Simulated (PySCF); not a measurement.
# C2H7FNSi2 (charge −1): excited-state calculation

System: C2H7FNSi2, charge −1.
Method: TDDFT PBE0/def2-SVPD, vertical, gas phase, core orbitals frozen in the response (PySCF 2.14.0).

The geometry comes from this level: GFN2-xTB.

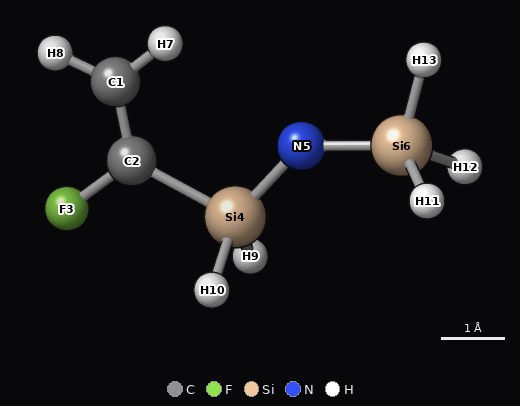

Fig. 1: The input geometry (ball-and-stick view, seen at a tilt; atoms are numbered from 1 in the order of the input). Bond lengths as drawn: C–C 1.32 Å, C–F 1.38 Å, C–H 1.07 to 1.08 Å, C–Si 1.91 Å, H–Si 1.49 to 1.50 Å and N–Si 1.66 to 1.67 Å.

### Input file
```
{"job": {"kind": "uv", "xc": "PBE0", "basis": "def2-SVPD", "nstates": 6, "ntriplets": 2}, "charge": -1, "multiplicity": 1}
C     -2.425304     0.128963     0.795878
C     -1.717076    -0.947753     0.522305
F     -2.387858    -2.154488     0.535007
Si     0.143352    -1.028416     0.111717
N      0.697184     0.537436     0.168379
Si     2.172531     1.288516    -0.068969
H     -1.920113     1.075719     0.789315
H     -3.483434     0.115481     1.027172
H      0.172544    -1.790125    -1.174852
H      0.654079    -2.042081     1.084162
H      3.296354     0.907951     0.841327
H      2.804154     1.159734    -1.418902
H      1.989199     2.749548     0.133956
```

The first line tells a small driver script what to run in PySCF; the rest is the geometry in Å.

Run as:
```bash
OMP_NUM_THREADS=1 python <driver script> task.json out
```

### Log
```
coarse grid: 11912 points
cycle   1  E = -812.9530893492  dE =  3.542e-01  |g| = 7.749e-01  |ddm| = 4.510e+00
cycle   2  E = -812.4837303994  dE =  4.694e-01  |g| = 1.519e+00  |ddm| = 3.899e+00
cycle   3  E = -813.0915245055  dE = -6.078e-01  |g| = 1.856e-01  |ddm| = 3.260e+00
cycle   4  E = -813.0982643311  dE = -6.740e-03  |g| = 8.633e-02  |ddm| = 2.948e-01
cycle   5  E = -813.0994396578  dE = -1.175e-03  |g| = 2.122e-02  |ddm| = 8.723e-02
cycle   6  E = -813.0995338529  dE = -9.420e-05  |g| = 4.819e-03  |ddm| = 3.021e-02
cycle   7  E = -813.0995401490  dE = -6.296e-06  |g| = 5.713e-04  |ddm| = 8.142e-03
final grid: 106472 points
cycle   8  E = -813.2007347434  dE = -1.784e-05  |g| = 7.185e-03  |ddm| = 8.717e-02
cycle   9  E = -813.2007148530  dE =  1.989e-05  |g| = 1.201e-02  |ddm| = 2.056e-02
cycle  10  E = -813.2007462093  dE = -3.136e-05  |g| = 1.420e-03  |ddm| = 1.390e-02
cycle  11  E = -813.2007467228  dE = -5.135e-07  |g| = 2.908e-04  |ddm| = 2.028e-03
cycle  12  E = -813.2007467378  dE = -1.497e-08  |g| = 1.219e-04  |ddm| = 5.059e-04
cycle  13  E = -813.2007467405  dE = -2.713e-09  |g| = 2.053e-05  |ddm| = 1.482e-04
cycle  14  E = -813.2007467406  dE = -1.219e-10  |g| = 3.612e-06  |ddm| = 5.431e-05
```

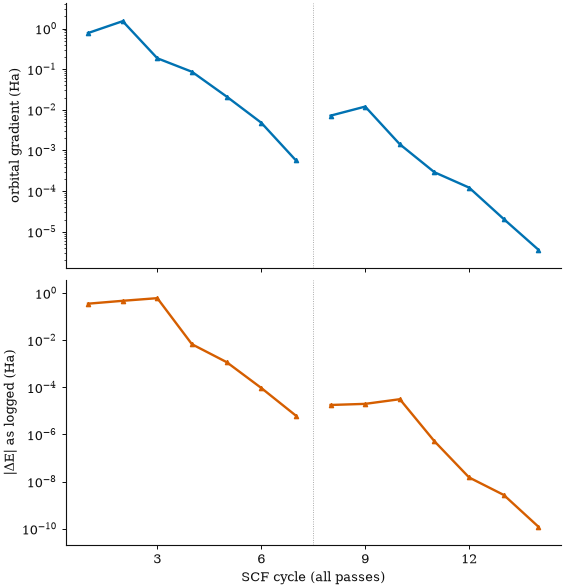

Fig. 2: Convergence of the self-consistent field: orbital gradient and size of the energy change against the SCF cycle. The dotted line marks the change from a coarse to the final integration grid. The first 7 cycles use a coarse grid, the final grid takes over at cycle 8, and the field converges after 14 cycles in all.

```
converged SCF energy = -813.2007467406

Static polarisability (au): isotropic 100.245, principal 79.495 102.944 118.296

Singlet excitations
state   eV       nm        f      main configurations
  1   4.5625    271.7   0.00751   H->L 0.99
  2   4.7727    259.8   0.00195   H->L+1 0.76, H->L+3 0.10
  3   4.8861    253.7   0.00069   H-1->L 0.97
  4   5.1755    239.6   0.01412   H->L+3 0.79, H->L+1 0.15
  5   5.1966    238.6   0.00080   H-1->L+1 0.82
  6   5.2673    235.4   0.00080   H->L+2 0.86

Triplet excitations (Tamm-Dancoff, eV): 4.2772 4.5282
```

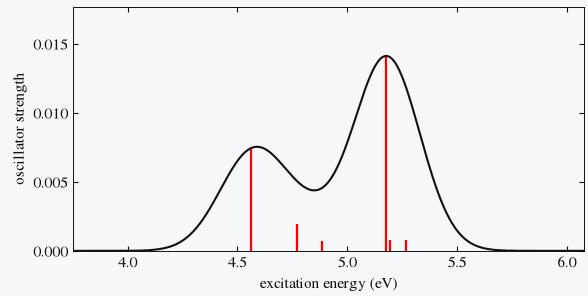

Fig. 3: Computed excitations as sticks (degenerate states added up, dark ones marked on the axis), with a Gaussian envelope of 0.35 eV full width at half maximum, scaled to the tallest. Of the 6 states the lowest lies at 4.56 eV (f = 0.008); the strongest line is at 5.18 eV, or 240 nm (f = 0.014).

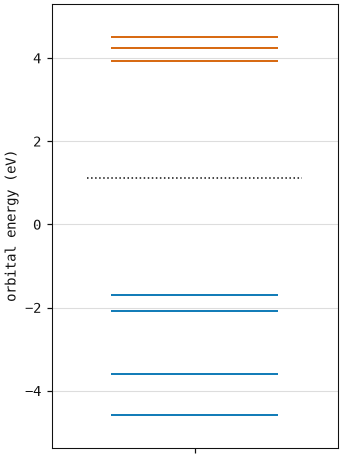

Fig. 4: Orbital energies near the frontier; the dotted line parts filled from empty levels, and levels within 0.02 eV of each other stand side by side. Highest filled −1.70 eV, lowest empty 3.93 eV, 5.63 eV apart.

### Results in brief

```tsv
quantity	value
outcome	converged
total energy	−813.200747 hartree
HOMO	−1.70 eV
LUMO	3.93 eV
mean polarisability	100.24 a.u.
lowest singlet excitation	4.56 eV
hardware	1 CPU thread, shared host
wall time	20 s
peak memory	0.76 GiB
```

Hardware used: one thread of Arm Neoverse V1. The machine was shared with other jobs.
